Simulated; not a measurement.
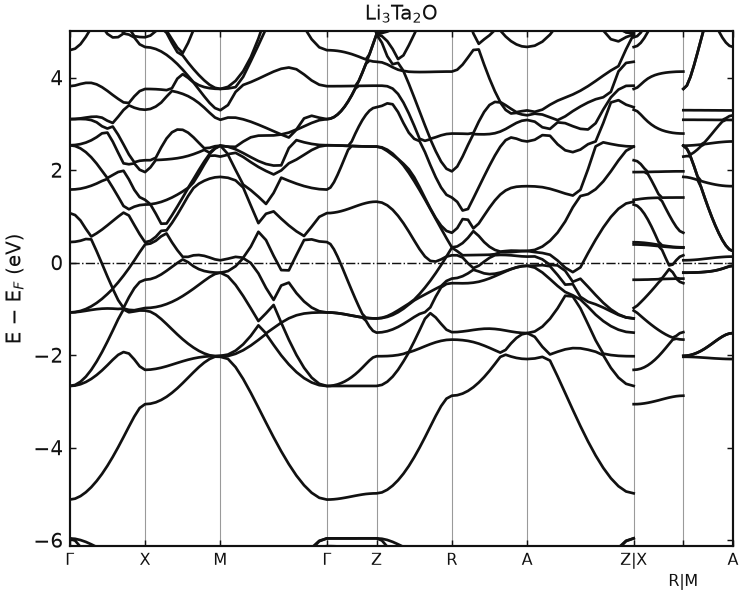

Band structure. Energies are counted from the Fermi level.

Question: What lattice type does the k path imply?

Answer: A primitive tetragonal lattice: the path Γ–X–M–Γ–Z–R–A–Z|X–R|M–A runs through the special points of its Brillouin zone.

The material is Li3Ta2O, space group P4/mmm (No. 123), 6 atoms in the cell.

DFT PBE, scalar-relativistic, plane waves, PAW, no spin polarisation, 10×10×6 k mesh, 420 eV cutoff, Gaussian smearing of 0.1 eV.

Question: Does this material conduct, going by its bands?

Answer: A metal: bands cross the Fermi level along this path.

Question: Which levels at X lie nearest to the Fermi level?

Answer: At X the nearest levels lie 0.37 eV below and 0.39 eV above the Fermi level.

The structure is an invented one, so it need not be a known or stable phase. The electron count is odd and the run has no spin polarisation, so a magnetic state may lie lower. Spin-orbit coupling is left out, which matters for Ta.

Time and hardware: the PBE single point behind this (6 atoms in its input) needed 6.4 min of wall time on one thread of Arm Neoverse N1, with a peak memory of 0.64 GiB. The host was shared, so the time is rough. The program was a development build.
